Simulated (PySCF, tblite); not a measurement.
**C5H9BrCl radical: geometry, infrared bands and EPR parameters**

Aim: predict the infrared bands and EPR parameters of C5H9BrCl radical (`C[C](C)[C@H](Cl)CBr`).

The runs use tblite 0.8.0 and PySCF 2.14.0, with density-fitted response routines of our own; the level of theory stands in each step. All values are computed, except where a source is named. Atoms are numbered from 0 throughout.

**1. Starting geometry**

16 atoms, charge 0, multiplicity 2; geometry from: force field or distance geometry start.

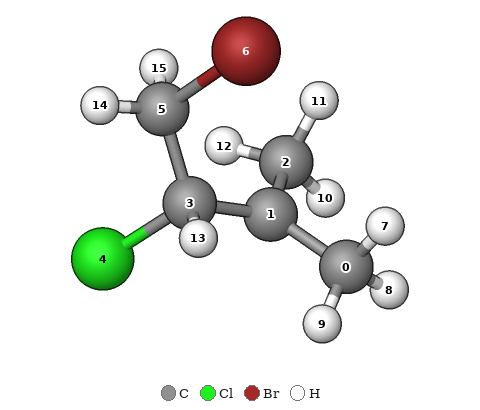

The starting geometry (carbon grey, chlorine green, bromine red, hydrogen white), atoms numbered.

**2. Geometry optimisation with GFN2-xTB**

Job settings and geometry (Å):

```
{"job": {"kind": "relax", "xc": "GFN2-xTB", "basis": "xTB"}, "charge": 0, "multiplicity": 2}
C      1.407600    -1.134300     0.666500
C      0.564100    -0.178700    -0.144100
C      1.081900     1.202500    -0.347400
C     -0.848400    -0.558000    -0.481900
Cl    -0.941900    -0.764800    -2.248500
C     -1.931200     0.416800    -0.026800
Br    -2.087800     0.436300     1.919900
H      1.163500    -1.038100     1.734900
H      2.471200    -0.930500     0.538600
H      1.218600    -2.166200     0.358300
H      2.145800     1.200000    -0.552000
H      0.884800     1.817000     0.537400
H      0.580300     1.681100    -1.198000
H     -1.064700    -1.557400    -0.064300
H     -2.919000     0.132900    -0.386900
H     -1.732300     1.450300    -0.317100
```

Command:

```
$ OMP_NUM_THREADS=1 python probes_run.py task.json out
```

This one command runs all jobs of the session in turn.

Log:

```text
step      E/eV     max force
  0    -649.47697    1.600
  1    -649.53605    0.959
  2    -649.58008    0.363
  3    -649.59439    0.264
  4    -649.60381    0.217
  5    -649.60935    0.200
  6    -649.61454    0.181
  7    -649.61877    0.171
  8    -649.62230    0.137
  9    -649.62497    0.127
 10    -649.62695    0.119
 11    -649.62819    0.079
 12    -649.62910    0.076
 13    -649.63018    0.082
 14    -649.63153    0.098
 15    -649.63286    0.118
 16    -649.63396    0.104
 17    -649.63483    0.065
 18    -649.63561    0.067
 19    -649.63636    0.077
 20    -649.63708    0.085
 21    -649.63779    0.084
 22    -649.63852    0.068
 23    -649.63919    0.060
 24    -649.63970    0.048
 25    -649.64008    0.042
 26    -649.64042    0.044
 27    -649.64074    0.042
 28    -649.64107    0.044
 29    -649.64144    0.051
 30    -649.64196    0.081
 31    -649.64277    0.101
 32    -649.64393    0.100
 33    -649.64529    0.115
 34    -649.64676    0.116
 35    -649.64855    0.144
 36    -649.65082    0.145
 37    -649.65342    0.140
 38    -649.65606    0.129
 39    -649.65852    0.139
 40    -649.66086    0.181
 41    -649.66325    0.152
 42    -649.66550    0.100
 43    -649.66746    0.098
 44    -649.66864    0.158
 45    -649.66985    0.236
 46    -649.67164    0.136
 47    -649.67274    0.053
 48    -649.67335    0.065
 49    -649.67376    0.064
 50    -649.67418    0.053
 51    -649.67455    0.035
 52    -649.67480    0.031
 53    -649.67500    0.034
 54    -649.67521    0.034
 55    -649.67548    0.030
 56    -649.67577    0.036
 57    -649.67603    0.036
 58    -649.67622    0.034
 59    -649.67640    0.031
 60    -649.67661    0.033
 61    -649.67682    0.029
 62    -649.67700    0.027
 63    -649.67715    0.027
 64    -649.67727    0.025
 65    -649.67738    0.021
 66    -649.67745    0.018
 67    -649.67750    0.017
 68    -649.67754    0.016
 69    -649.67760    0.022
 70    -649.67767    0.027
 71    -649.67774    0.026
 72    -649.67781    0.025
 73    -649.67793    0.027
 74    -649.67815    0.042
 75    -649.67850    0.050
 76    -649.67890    0.052
 77    -649.67927    0.048
 78    -649.67949    0.043
 79    -649.67968    0.037
 80    -649.67996    0.036
 81    -649.68029    0.040
 82    -649.68017    0.073
 83    -649.68060    0.035
 84    -649.68070    0.033
 85    -649.68112    0.035
 86    -649.68132    0.034
 87    -649.68159    0.032
 88    -649.68172    0.031
 89    -649.68191    0.027
 90    -649.68206    0.031
 91    -649.68219    0.027
 92    -649.68225    0.015
 93    -649.68228    0.012
 94    -649.68229    0.011
 95    -649.68232    0.015
 96    -649.68236    0.019
 97    -649.68242    0.016
 98    -649.68247    0.014
 99    -649.68251    0.014
100    -649.68255    0.020
101    -649.68260    0.017
102    -649.68267    0.021
103    -649.68285    0.023
104    -649.68297    0.023
105    -649.68305    0.024
106    -649.68315    0.024
107    -649.68329    0.027
108    -649.68345    0.027
109    -649.68362    0.029
110    -649.68379    0.033
111    -649.68404    0.054
112    -649.68451    0.080
113    -649.68425    0.168
114    -649.68572    0.079
115    -649.68639    0.057
116    -649.68694    0.090
117    -649.68721    0.049
118    -649.68748    0.041
119    -649.68803    0.053
120    -649.68827    0.043
121    -649.68858    0.040
122    -649.68882    0.047
123    -649.68895    0.034
124    -649.68915    0.054
125    -649.68937    0.057
126    -649.68965    0.037
127    -649.68990    0.046
128    -649.69020    0.042
129    -649.69045    0.054
130    -649.69093    0.035
131    -649.69138    0.028
132    -649.69168    0.040
133    -649.69176    0.057
134    -649.69197    0.023
135    -649.69209    0.017
136    -649.69225    0.020
137    -649.69230    0.020
138    -649.69239    0.019
139    -649.69246    0.029
140    -649.69250    0.014
141    -649.69252    0.021
142    -649.69254    0.010
143    -649.69256    0.014
144    -649.69258    0.012
145    -649.69260    0.010
```

Hardware: 1 thread of Arm Neoverse V2, shared host.

Along the way: (not every step is listed)

| step | energy from step 0 (eV) | largest force (eV/Å) |
| --- | --- | --- |
| 0 | 0.0000 | 1.6000 |
| 1 | -0.0591 | 0.9592 |
| 2 | -0.1031 | 0.3625 |
| 3 | -0.1174 | 0.2642 |
| 4 | -0.1268 | 0.2172 |
| 5 | -0.1324 | 0.2002 |
| 6 | -0.1376 | 0.1813 |
| 7 | -0.1418 | 0.1711 |
| 8 | -0.1453 | 0.1369 |
| 21 | -0.1608 | 0.0837 |
| 34 | -0.1698 | 0.1162 |
| 47 | -0.1958 | 0.0527 |
| 60 | -0.1996 | 0.0328 |
| 73 | -0.2010 | 0.0275 |
| 86 | -0.2043 | 0.0339 |
| 99 | -0.2055 | 0.0139 |
| 112 | -0.2075 | 0.0804 |
| 125 | -0.2124 | 0.0571 |
| 138 | -0.2154 | 0.0187 |
| 140 | -0.2155 | 0.0141 |
| 141 | -0.2155 | 0.0213 |
| 142 | -0.2156 | 0.0105 |
| 143 | -0.2156 | 0.0142 |
| 144 | -0.2156 | 0.0117 |
| 145 | -0.2156 | 0.0098 |

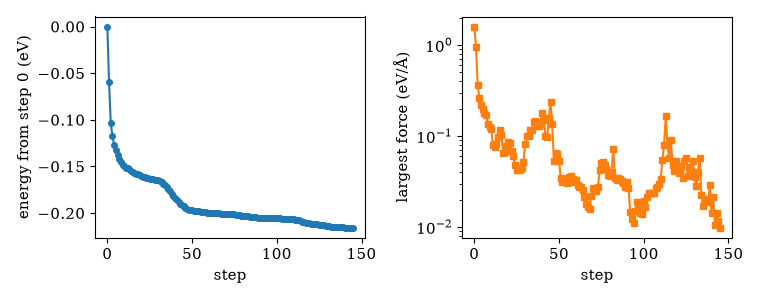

Energy and force, step by step.

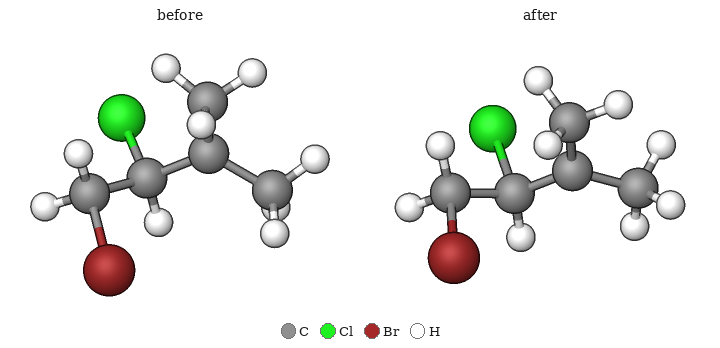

Before and after, at one scale.

Distances of close pairs at the start and the end, largest changes first:

| bond | before (Å) | after (Å) | change (Å) |
| --- | --- | --- | --- |
| C3–Cl4 | 1.781 | 2.023 | +0.242 |
| C1–C3 | 1.501 | 1.419 | -0.082 |
| C0–C1 | 1.511 | 1.483 | -0.028 |
| C3–C5 | 1.526 | 1.501 | -0.025 |
| C3–H13 | 1.105 | 1.087 | -0.017 |
| C0–H7 | 1.100 | 1.091 | -0.009 |
| C0–H9 | 1.093 | 1.086 | -0.007 |
| C5–Br6 | 1.953 | 1.959 | +0.006 |

The final coordinates are the input of the step that follows.

**3. Vibrational analysis with GFN2-xTB**

Job settings and geometry (Å):

```
{"job": {"kind": "ir", "xc": "GFN2-xTB", "basis": "xTB"}, "charge": 0, "multiplicity": 2}
C      1.501268    -1.223643     0.444224
C      0.498077    -0.183444     0.113337
C      0.958561     1.222734    -0.017817
C     -0.828968    -0.553664    -0.225478
Cl    -0.847878    -0.970109    -2.205545
C     -1.922373     0.472967    -0.162786
Br    -2.240309     0.985214     1.700977
H      2.045996    -0.949491     1.348771
H      2.239256    -1.304826    -0.357778
H      1.040844    -2.197382     0.585771
H      2.033400     1.291042     0.124007
H      0.475461     1.863541     0.724255
H      0.706504     1.621168    -1.002573
H     -1.137288    -1.527201     0.147853
H     -2.864393     0.075843    -0.534181
H     -1.665756     1.386194    -0.694448
```

Log:

```text
mode    cm-1     km/mol
  1      59.0      1.54
  2      67.8      1.67
  3      79.8      5.41
  4     118.1      5.08
  5     141.5      9.45
  6     156.9      6.03
  7     188.8     25.95
  8     267.2      1.55
  9     335.4     25.29
 10     383.3      6.46
 11     454.0     17.33
 12     503.7      4.27
 13     610.0     32.98
 14     781.9      8.70
 15     912.4      6.34
 16     932.6      0.34
 17     990.5      6.10
 18    1007.6      7.05
 19    1027.8      8.59
 20    1052.5      6.62
 21    1099.0      3.03
 22    1131.3      2.11
 23    1218.9     29.90
 24    1244.5     18.91
 25    1327.2     23.40
 26    1382.8     40.67
 27    1387.2     27.99
 28    1414.4      3.93
 29    1433.2      4.54
 30    1450.6      6.38
 31    1460.2      4.57
 32    1472.8      8.66
 33    1478.2      0.56
 34    2953.4      1.60
 35    2954.9     13.85
 36    2980.8      5.93
 37    2991.8      8.43
 38    2997.3      1.95
 39    3016.1     10.17
 40    3020.9      2.11
 41    3052.8      8.19
 42    3057.1     19.00
```

Which atoms move in the most intense modes:

| cm⁻¹ | km/mol | atoms |
| --- | --- | --- |
| 189 | 25.9 | Cl4 63 %, Br6 15 % |
| 335 | 25.3 | C3 40 %, C1 28 % |
| 610 | 33.0 | C5 74 % |
| 1219 | 29.9 | H14 55 %, H15 25 %, C5 13 % |
| 1327 | 23.4 | C1 45 %, H13 29 % |
| 1383 | 40.7 | H11 18 %, H12 17 %, H8 14 %, H7 14 % |
| 1387 | 28.0 | H7 16 %, H8 16 %, H12 15 %, H11 15 % |
| 3057 | 19.0 | H10 80 %, H9 13 % |

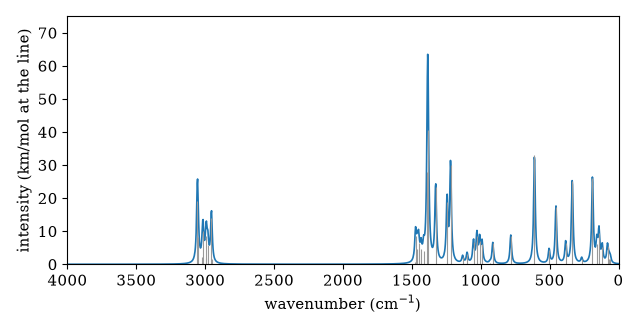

The infrared spectrum from these modes, unscaled. Lines are broadened to a width of 14 cm⁻¹ (Lorentzian).

**4. g tensor and hyperfine couplings: B3LYP/def2-TZVP-core+pcH-1**

Same as in step 3 but for these lines:

```diff
@@ -1,2 +1,2 @@
-{"job": {"kind": "ir", "xc": "GFN2-xTB", "basis": "xTB"}, "charge": 0, "multiplicity": 2}
+{"job": {"kind": "epr", "basis": "pcH-1"}, "charge": 0, "multiplicity": 2}
 C      1.501268    -1.223643     0.444224
```

Method: UKS B3LYP, def2-TZVP-core on Br, pcH-1 on C Cl H, non-relativistic, mean-field spin-orbit, GIAO.

Log:

```text
UKS, coarse grid
  cycle   1  E = -3230.25814805  |g| = 1.58e+00
  cycle   2  E = -3230.24828141  |g| = 6.30e-01
  cycle   3  E = -3230.28160844  |g| = 3.94e-01
  cycle   4  E = -3230.33500829  |g| = 9.59e-02
  cycle   5  E = -3230.33922347  |g| = 2.24e-02
  cycle   6  E = -3230.33948616  |g| = 6.12e-03
  cycle   7  E = -3230.33950862  |g| = 2.80e-03
  cycle   8  E = -3230.33951070  |g| = 1.19e-03
  cycle   9  E = -3230.33951503  |g| = 4.28e-04
UKS, final grid
  cycle   1  E = -3230.33940360  |g| = 5.63e-04
  cycle   2  E = -3230.33940339  |g| = 8.78e-04
  cycle   3  E = -3230.33940376  |g| = 7.37e-05
  cycle   4  E = -3230.33940377  |g| = 4.55e-05
  cycle   5  E = -3230.33940377  |g| = 1.55e-05
E = -3230.33940377 Eh   <S^2> = 0.7567 (exact 0.7500)
g shifts (ppm)      1          2          3
  rmc          -194       -194       -194
  gc             -6         23         25
  oz_so        2289       4715       8231
  total        2089       4544       8062
hyperfine (MHz)  atom isotope    a_iso     a_fc   dipolar eigenvalues
    0   13C     -26.67     -26.68     -2.03      0.64      1.39
    1   13C      71.28      71.32    -66.47    -66.36    132.82
    2   13C     -24.86     -24.87     -2.05      0.48      1.58
    3   13C      12.83      12.98     -3.58      1.43      2.15
    4  35Cl      54.50      52.25    -45.44    -44.08     89.51
    5   13C       5.05       5.12     -1.39     -0.41      1.80
    6  79Br       6.01       6.05    -11.98     -2.73     14.71
    7    1H      72.79      72.78     -4.28     -3.49      7.77
    8    1H     101.11     101.11     -4.06     -3.03      7.08
    9    1H       3.54       3.54     -4.11     -3.05      7.16
   10    1H       3.11       3.11     -3.87     -2.96      6.83
   11    1H      86.20      86.19     -4.37     -3.52      7.89
   12    1H      71.76      71.75     -4.36     -2.59      6.96
   13    1H      13.99      14.03     -7.09     -1.63      8.72
   14    1H       0.70       0.70     -1.96     -0.96      2.92
   15    1H      -1.62      -1.61     -2.64     -1.67      4.31
```

Wall time 4.7 min (1 thread of Arm Neoverse V2, shared host); peak memory 1.5 GiB.

Principal g values 2.00441, 2.00686, 2.01038; g(iso) = 2.00722, against 2.00232 for a free electron.

Mean a(iso) over the nuclei that a row names, and the largest dipolar term of the row (other rows stand at the frozen geometry):

| nuclei | isotope | a(iso) (MHz) | a(iso) (G, at g = 2.0023) | largest dipolar term (MHz) |
| --- | --- | --- | --- | --- |
| C1 | 13C | 71.3 | 25.4 | 132.8 |
| H7, H8, H9, H10, H11, H12 | 1H | 56.4 | 20.1 | 7.9 |
| Cl4 | 35Cl | 54.5 | 19.4 | 89.5 |
| C0, C2 | 13C | -25.8 | -9.2 | -2.1 |
| H13 | 1H | 14.0 | 5.0 | 8.7 |
| C3 | 13C | 12.8 | 4.6 | -3.6 |
| Br6 | 79Br | 6.0 | 2.1 | 14.7 |
| C5 | 13C | 5.0 | 1.8 | 1.8 |
| H15 | 1H | -1.6 | -0.6 | 4.3 |
| H14 | 1H | 0.7 | 0.2 | 2.9 |

Mulliken spin populations:

C0 -0.07; C1 0.77; C2 -0.06; C3 -0.03; Cl4 0.23; C5 0.01; Br6 0.00; H7 0.03; H8 0.04; H9 0.00; H10 0.00; H11 0.03; H12 0.03; H13 0.00; H14 0.00; H15 0.00

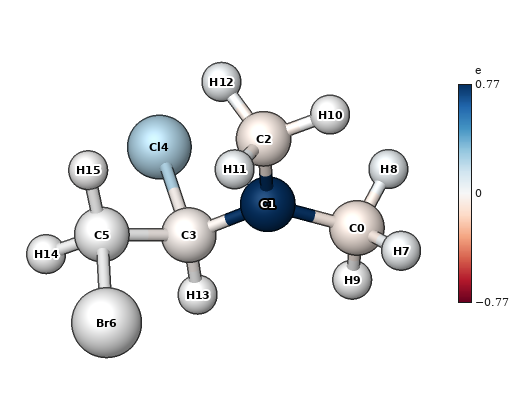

Mulliken spin populations, as colours on the atoms.

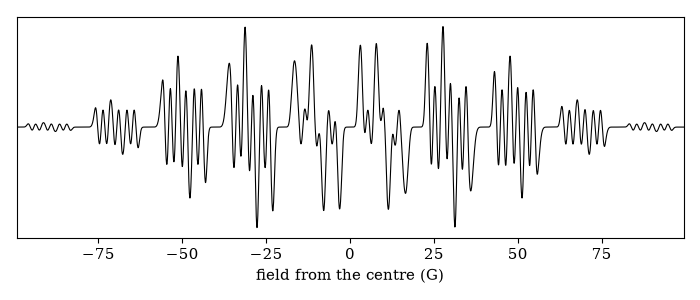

First-order isotropic spectrum (first derivative, main isotopes with spin only, couplings over 0.8 MHz, Gaussian width 0.5 G; couplings of the frozen geometry, rotation of groups not averaged beyond the rows shown).

Orbitals, density, ELF and potential are computed afterwards from the orbital file.

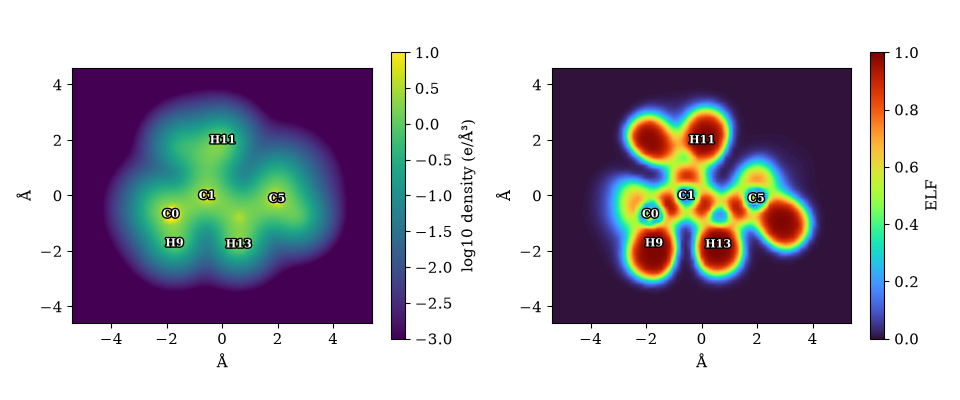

Density (left) and ELF (right) in a plane through or near 6 of the atoms.

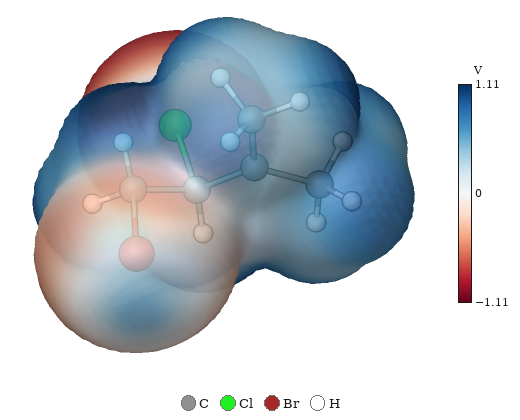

Electrostatic potential on the surface of density 0.002 e/bohr³; red is low, blue high. It runs from -0.90 V near Cl4 to 1.11 V near H13.

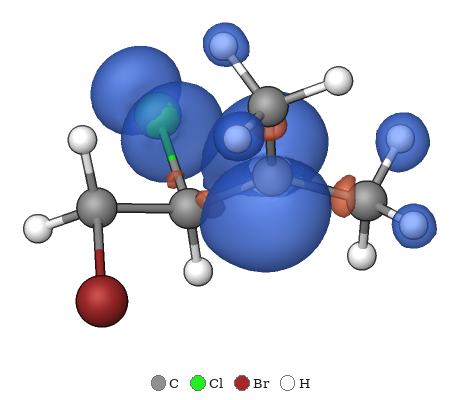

Spin density at ±0.03 e/Å³ (alpha excess blue, beta excess red).

**5. What came out**

```
                                                                  quantity                 value
                                 strongest single infrared mode (GFN2-xTB)  1383 cm⁻¹, 41 km/mol
                                              zero-point energy (GFN2-xTB)         78.0 kcal/mol
                                                            g(iso) (B3LYP)               2.00722
                                                                      ⟨S²⟩    0.757 (exact 0.75)
                                        largest a(iso) (averaged by class)   13C on C1, 71.3 MHz
potential on the surface of density 0.002 e/bohr³, 1st and 99th percentile    -0.90 V and 1.11 V
```

In words: Relaxing lowered the energy by 0.216 eV in 145 steps; the close pair that moved most is C3–Cl4, from 1.781 to 2.023 Å. No mode is imaginary among the 42: a minimum at this level. The strongest single mode, at 1383 cm⁻¹, has its largest shares on H11, H12, H8 and H7 (the list is cut at 4 atoms). Unscaled tight-binding wavenumbers are off by several per cent, some by more. Its intensities can rank the bands wrongly. C1 carries the largest spin population, 0.77 e. The isotropic g lies 4.9 ppt above the free-electron value. The hyperfine terms hold no scalar relativity, which the heavier nuclei need. These values are for one conformer; the search (at its own cheap level) found 2 more, at 0.03, 3.12 kcal/mol (those within 0.05 may be mirror or relabelled copies), and measured spectra average over such forms.
